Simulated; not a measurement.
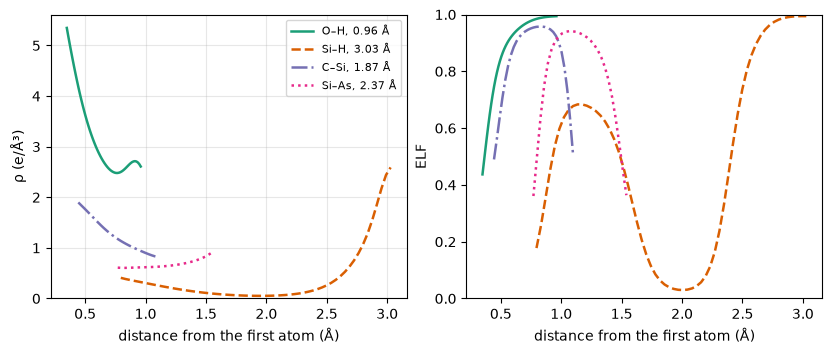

Figure. CH$_{7}$AsSi···H$_{2}$O. Electron density and ELF along straight lines between neighbouring atoms. The curves leave out the atomic cores.

The product side of a reaction path; geometry: PBE0-D4/def2-TZVP.

The calculation used RKS PBE0-D4/def2-TZVPP.

Input

```
crystal:
  periodic: [false, false, false]
  atoms:
    - {symbol: Si, position_ang: [-0.993846, -0.568261, -0.140078]}
    - {symbol: O, position_ang: [2.125179, 0.384597, 1.198365]}
    - {symbol: H, position_ang: [-2.307005, -1.240046, -0.346339]}
    - {symbol: H, position_ang: [-0.206054, -1.438291, 0.784632]}
    - {symbol: C, position_ang: [-1.207424, 1.134422, 0.593767]}
    - {symbol: H, position_ang: [2.925277, 0.236288, 0.689218]}
    - {symbol: As, position_ang: [0.030668, -0.416143, -2.269317]}
    - {symbol: H, position_ang: [1.696649, -0.474725, 1.246705]}
    - {symbol: H, position_ang: [-1.774606, 1.779210, -0.081155]}
    - {symbol: H, position_ang: [-1.741994, 1.079660, 1.545090]}
    - {symbol: H, position_ang: [-0.228123, 1.583138, 0.773456]}
    - {symbol: H, position_ang: [0.282480, -1.916365, -2.333452]}
    - {symbol: H, position_ang: [1.398799, -0.143583, -1.660891]}
basis:
  gaussian: {orbitals: def2-TZVPP}
hamiltonian: {xc: pbe0, dispersion: d4}
output: {orbitals: {seedname: orbitals}}
```

Run with:

```sh
dft run in.yaml --threads 8 --pin off --events-out ev --progress --plain --max-ram 19148MiB
```

### What can be read from the curves?

O–H (0.96 Å): ρ is about 3.8 e/Å³ halfway; the ELF climbs to about 1 towards the hydrogen, as it does in any bond to H (a covalent bond by its length).
Si1···H8 (3.03 Å): the density falls to about 0.05 e/Å³ on the way; the ELF dips to about 0 between them: a non-bonded, intermolecular contact.
C–Si (1.87 Å): ρ at the midpoint is about 0.97 e/Å³; the ELF peaks at about 0.95 between the atoms (a shared electron pair).
Si–As (2.37 Å): the density is about 0.64 e/Å³ at the midpoint; the ELF peaks at about 0.95 between the atoms (localised, covalent bonding).

Cost: the PBE0-D4/def2-TZVPP run behind this (13 atoms in its input) took 2.2 s of wall time on 8 threads of Arm Neoverse V2. The host was shared, so the time is rough. The program was a development build.
